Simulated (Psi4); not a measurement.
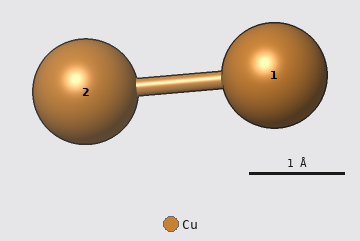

Fig. 1: The structure (ball-and-stick view, seen at a tilt; atoms are numbered from 1 in the order of the input). Sticks mark near contacts.

# Cu2: frequency calculation

Cu2, computed with B3LYP/6-31G*, RKS, dispersion D4 (Psi4 1.11).

The geometry was optimised with B3LYP/6-31G*.

Input (cu2_ase.py):
```python
import numpy as np
from ase.calculators.psi4 import Psi4
from ase.io import read
from ase.vibrations import Vibrations

a = read('cu2.xyz')
calc = Psi4(atoms=a, method='b3lyp-d4', basis='6-31G*', memory='1600MB', num_threads=1, charge=0, multiplicity=1, label='calc')
a.calc = calc

vib = Vibrations(a, delta=0.02)
vib.run()
vib.summary()
```

File cu2.xyz:
```
2
Cu2
Cu     0.000000     0.000000     0.102946
Cu     0.000000     0.000000     2.116754
```

Hardware: 1 thread of AMD EPYC (Zen 5), 16 GiB of memory available, shared host.

Launched with:
```bash
python cu2_ase.py
```

Output:
```
gradient() will perform analytic gradient computation.

   => Loading Basis Set <=

    Name: 6-31G*
    Role: ORBITAL
    Keyword: BASIS

   => B3LYP-D4(BJ,EEQ)ATM: Empirical Dispersion <=

        a1 =       0.408680
        a2 =       4.538071
       alp =      16.000000
        s6 =       1.000000
        s8 =       2.029294
        s9 =       1.000000
        ga =       3.000000
        gc =       2.000000
        wf =       6.000000

         ---------------------------------------------------------
                                   SCF
                              RKS Reference
                        1 Threads,   1525 MiB Core
         ---------------------------------------------------------

  ==> Geometry <==

    Molecular point group: c1
    Full point group: D_inf_h

    Geometry (in Angstrom), charge = 0, multiplicity = 1:

       Center              X                  Y                   Z               Mass
    ------------   -----------------  -----------------  -----------------  -----------------
         CU           0.000000000000     0.000000000000    -1.016904000000    62.929597720000
         CU           0.000000000000     0.000000000000     1.016904000000    62.929597720000

  Running in c1 symmetry.

  Rotational constants: A = ************  B =      0.12952  C =      0.12952 [cm^-1]
  Rotational constants: A = ************  B =   3883.04423  C =   3883.04423 [MHz]
  Nuclear repulsion =  218.820082413615268

  Charge       = 0
  Multiplicity = 1
  Electrons    = 58
  Nalpha       = 29
  Nbeta        = 29

  ==> Algorithm <==

  SCF Algorithm Type is DF.
  DIIS enabled.
  MOM disabled.
  Fractional occupation disabled.
  Guess Type is SAD.
  Energy threshold   = 1.00e-08
  Density threshold  = 1.00e-08
  Integral threshold = 1.00e-12

  ==> Primary Basis <==

  Basis Set: 6-31G*
    Blend: 6-31G*
    Number of shells: 24
    Number of basis functions: 78
    Number of Cartesian functions: 78
    Spherical Harmonics?: false
    Max angular momentum: 3

  ==> DFT Potential <==

   => LibXC <=

    Version 7.1.2

   => Composite Functional: B3LYP-D4BJEEQATM <=

    B3LYP-d4bjeeqatm Hyb-GGA Exchange-Correlation Functional

    Deriv               =              1
    GGA                 =           TRUE
    Meta                =          FALSE

    Exchange Hybrid     =           TRUE
    MP2 Hybrid          =          FALSE

   => Exchange Functionals <=

    0.0800   Slater exchange
    0.7200         Becke 88

   => Exact (HF) Exchange <=

    0.2000               HF

   => Correlation Functionals <=

    0.1900   Vosko, Wilk & Nusair (VWN5_RPA)
    0.8100   Lee, Yang & Parr

   => LibXC Density Thresholds  <==

    XC_HYB_GGA_XC_B3LYP:  1.00E-15

   => Molecular Quadrature <=

    Radial Scheme          =       TREUTLER
    Pruning Scheme         =           NONE
    Nuclear Scheme         =       TREUTLER

    Blocking Scheme        =         OCTREE
    BS radius alpha        =              1
    Pruning alpha          =              1
    Radial Points          =             75
    Spherical Points       =            302
    Total Points           =          42414
    Total Blocks           =            410
    Max Points             =            255
    Max Functions          =             73
    Weights Tolerance      =       1.00E-15

   => Loading Basis Set <=

    Name: (6-31G* AUX)
    Role: JKFIT
    Keyword: DF_BASIS_SCF

  ==> Integral Setup <==

  DFHelper Memory: AOs need 0.042 GiB; user supplied 1.046 GiB.
  SCF_SUBTYPE=INCORE selected. In-core MEM_DF algorithm will be used.
  Using in-core AOs.

  ==> MemDFJK: Density-Fitted J/K Matrices <==

    J tasked:                   Yes
    K tasked:                   Yes
    wK tasked:                   No
    Memory [MiB]:              1071
    Algorithm:                 Core
    Schwarz Cutoff:           1E-12
    Mask sparsity (%):       2.1368
    Fitting Condition:        1E-10

   => Auxiliary Basis Set <=

  Basis Set: (6-31G* AUX)
    Blend: DEF2-UNIVERSAL-JKFIT
    Number of shells: 116
    Number of basis functions: 754
    Number of Cartesian functions: 754
    Spherical Harmonics?: false
    Max angular momentum: 6

  Cached 100.0% of DFT collocation blocks in 0.072 [GiB].

  Minimum eigenvalue in the overlap matrix is 1.1907092075E-03.
  Reciprocal condition number of the overlap matrix is 2.2514443079E-04.
    Using symmetric orthogonalization.

  ==> Pre-Iterations <==

  SCF Guess: Superposition of Atomic Densities via on-the-fly atomic UHF (no occupation information).

   -------------------------
    Irrep   Nso     Nmo
   -------------------------
     A         78      78
   -------------------------
    Total      78      78
   -------------------------

  ==> Iterations <==

                           Total Energy        Delta E     RMS |[F,P]|

   @DF-RKS iter SAD: -3276.27348223796434   -3.27627e+03   0.00000e+00
   @DF-RKS iter   1: -3275.27697856186205    9.96504e-01   6.27406e-02 DIIS/ADIIS
   @DF-RKS iter   2: -3199.39448617727112    7.58825e+01   1.46201e-01 ADIIS
   @DF-RKS iter   3: -3276.53833764634192   -7.71439e+01   5.90781e-02 DIIS/ADIIS
   @DF-RKS iter   4: -3280.29343936409259   -3.75510e+00   1.04064e-02 DIIS/ADIIS
   @DF-RKS iter   5: -3280.40352090985016   -1.10082e-01   4.94607e-03 DIIS/ADIIS
   @DF-RKS iter   6: -3280.43603010675815   -3.25092e-02   7.12590e-04 DIIS/ADIIS
   @DF-RKS iter   7: -3280.43675461894281   -7.24512e-04   1.36435e-04 DIIS/ADIIS
   @DF-RKS iter   8: -3280.43680158463440   -4.69657e-05   2.03450e-05 DIIS
   @DF-RKS iter   9: -3280.43680769346565   -6.10883e-06   4.51318e-05 DIIS
   @DF-RKS iter  10: -3280.43681123181932   -3.53835e-06   3.78348e-06 DIIS
   @DF-RKS iter  11: -3280.43681127235095   -4.05316e-08   8.69290e-07 DIIS
   @DF-RKS iter  12: -3280.43681127433229   -1.98133e-09   3.58303e-07 DIIS
   @DF-RKS iter  13: -3280.43681127741365   -3.08137e-09   1.49289e-07 DIIS
   @DF-RKS iter  14: -3280.43681127794707   -5.33419e-10   2.80114e-08 DIIS
   @DF-RKS iter  15: -3280.43681127796071   -1.36424e-11   7.14400e-09 DIIS
  Energy and wave function converged.

  ==> Post-Iterations <==

   Electrons on quadrature grid:
      Ntotal   =   58.0000107170 ; deviation = 1.072e-05

    Orbital Energies [Eh]
    ---------------------

    Doubly Occupied:

       1A   -322.919088     2A   -322.919050     3A    -38.735776
       4A    -38.735743     5A    -33.951545     6A    -33.951534
       7A    -33.940972     8A    -33.940972     9A    -33.940971
      10A    -33.940971    11A     -4.203923    12A     -4.201795
      13A     -2.719647    14A     -2.706115    15A     -2.690956
      16A     -2.690956    17A     -2.689578    18A     -2.689578
      19A     -0.237492    20A     -0.203237    21A     -0.203237
      22A     -0.197620    23A     -0.166122    24A     -0.166118
      25A     -0.161230    26A     -0.161230    27A     -0.159827
      28A     -0.159824    29A     -0.158084

    Virtual:

      30A     -0.076466    31A     -0.023317    32A     -0.023317
      33A      0.011631    34A      0.053203    35A      0.053203
      36A      0.102454    37A      0.151116    38A      0.202695
      39A      0.202695    40A      0.217987    41A      0.228634
      42A      0.294013    43A      0.294013    44A      0.531547
      45A      1.168304    46A      1.313260    47A      1.399308
      48A      1.446880    49A      1.446880    50A      1.474551
      51A      1.474551    52A      1.556551    53A      1.866145
      54A      1.866145    55A      2.041721    56A      2.041727
      57A      2.050244    58A      2.087018    59A      2.087019
      60A      2.168231    61A      2.168231    62A      2.302928
      63A      2.302928    64A      2.351843    65A      2.351848
      66A      2.387318    67A      2.444665    68A      2.444665
      69A      2.462025    70A      2.467139    71A      2.467139
      72A      2.549271    73A      2.549281    74A      2.859325
      75A      2.859325    76A      3.321582    77A     39.390774
      78A     39.674592

    Final Occupation by Irrep:
              A
    DOCC [    29 ]
    NA   [    29 ]
    NB   [    29 ]

  @DF-RKS Final Energy: -3280.43681127796071

   => Energetics <=

    Nuclear Repulsion Energy =            218.8200824136152676
    One-Electron Energy =               -5015.1088002063188469
    Two-Electron Energy =                1624.2842507392363132
    DFT Exchange-Correlation Energy =    -108.4304608768307929
    Empirical Dispersion Energy =          -0.0018833476630811
    VV10 Nonlocal Energy =                  0.0000000000000000
    Total Energy =                      -3280.4368112779607145

Computation Completed

Properties will be evaluated at   0.000000,   0.000000,   0.000000 [a0]

Properties computed using the SCF density matrix

 Multipole Moments:

 ------------------------------------------------------------------------------------
     Multipole            Electronic (a.u.)      Nuclear  (a.u.)        Total (a.u.)
 ------------------------------------------------------------------------------------

 L = 1.  Multiply by 2.5417464519 to convert [e a0] to [Debye]
 Dipole X            :          0.0000000            0.0000000            0.0000000
 Dipole Y            :          0.0000000            0.0000000            0.0000000
 Dipole Z            :         -0.0000006            0.0000000           -0.0000006
 Magnitude           :                                                    0.0000006

 ------------------------------------------------------------------------------------

	total time  =          3 seconds =       0.05 minutes

         ------------------------------------------------------------
                                   SCF GRAD
         ------------------------------------------------------------

  ==> Geometry <==

    Molecular point group: c1
    Full point group: D_inf_h

    Geometry (in Angstrom), charge = 0, multiplicity = 1:

       Center              X                  Y                   Z               Mass
    ------------   -----------------  -----------------  -----------------  -----------------
         CU           0.000000000000     0.000000000000    -1.016904000000    62.929597720000
         CU           0.000000000000     0.000000000000     1.016904000000    62.929597720000

  Nuclear repulsion =  218.820082413615268

  ==> Basis Set <==

  Basis Set: 6-31G*
    Blend: 6-31G*
    Number of shells: 24
    Number of basis functions: 78
    Number of Cartesian functions: 78
    Spherical Harmonics?: false
    Max angular momentum: 3

  ==> DFJKGrad: Density-Fitted SCF Gradients <==

    Gradient:                    1
    J tasked:                  Yes
    K tasked:                  Yes
    wK tasked:                  No
    Integrals threads:           1
    Memory [MiB]:             1144
    Schwarz Cutoff:          1E-12
    Fitting Condition:       1E-10

   => Auxiliary Basis Set <=

  Basis Set: (6-31G* AUX)
    Blend: DEF2-UNIVERSAL-JKFIT
    Number of shells: 116
    Number of basis functions: 754
    Number of Cartesian functions: 754
    Spherical Harmonics?: false
    Max angular momentum: 6

  ==> DFT Potential <==

   => LibXC <=

    Version 7.1.2

   => Composite Functional: B3LYP-D4BJEEQATM <=

    B3LYP-d4bjeeqatm Hyb-GGA Exchange-Correlation Functional

    Deriv               =              1
    GGA                 =           TRUE
    Meta                =          FALSE

    Exchange Hybrid     =           TRUE
    MP2 Hybrid          =          FALSE

   => Exchange Functionals <=

    0.0800   Slater exchange
    0.7200         Becke 88

   => Exact (HF) Exchange <=

    0.2000               HF

   => Correlation Functionals <=

    0.1900   Vosko, Wilk & Nusair (VWN5_RPA)
    0.8100   Lee, Yang & Parr

   => LibXC Density Thresholds  <==

    XC_HYB_GGA_XC_B3LYP:  1.00E-15

   => Molecular Quadrature <=

    Radial Scheme          =       TREUTLER
    Pruning Scheme         =           NONE
    Nuclear Scheme         =       TREUTLER

    Blocking Scheme        =         OCTREE
    BS radius alpha        =              1
    Pruning alpha          =              1
    Radial Points          =             75
    Spherical Points       =            302
    Total Points           =          42414
    Total Blocks           =            410
    Max Points             =            255
    Max Functions          =             73
    Weights Tolerance      =       1.00E-15

  -Total Gradient:
     Atom            X                  Y                   Z
    ------   -----------------  -----------------  -----------------
       1       -0.000000000001     0.000000000001    -0.007354954351
       2        0.000000000000     0.000000000000     0.007354954390

	total time  =          1 seconds =       0.02 minutes
```

Standard output:
```
---------------------
  #    meV     cm^-1
---------------------
  0    0.3i      2.4i
  1    0.3i      2.3i
  2    0.0i      0.0i
  3    0.0       0.0
  4    0.0       0.0
  5   51.2     413.1
---------------------
Zero-point energy: 0.026 eV
```

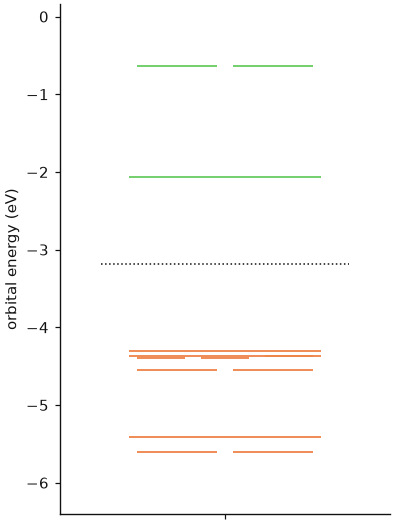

Fig. 2: Orbital energies near the frontier; the dotted line parts filled from empty levels, and levels within 0.02 eV of each other stand side by side. Highest filled −4.30 eV, lowest empty −2.07 eV, 2.23 eV apart.

Results in brief:

```tsv
quantity	value
outcome	converged
total energy	−3280.436948 hartree
dispersion energy	−0.001884 hartree
basis functions	78
HOMO	−4.30 eV
LUMO	−2.07 eV
dipole moment	0.00 D
wall time	51 s
peak memory	0.51 GiB
```
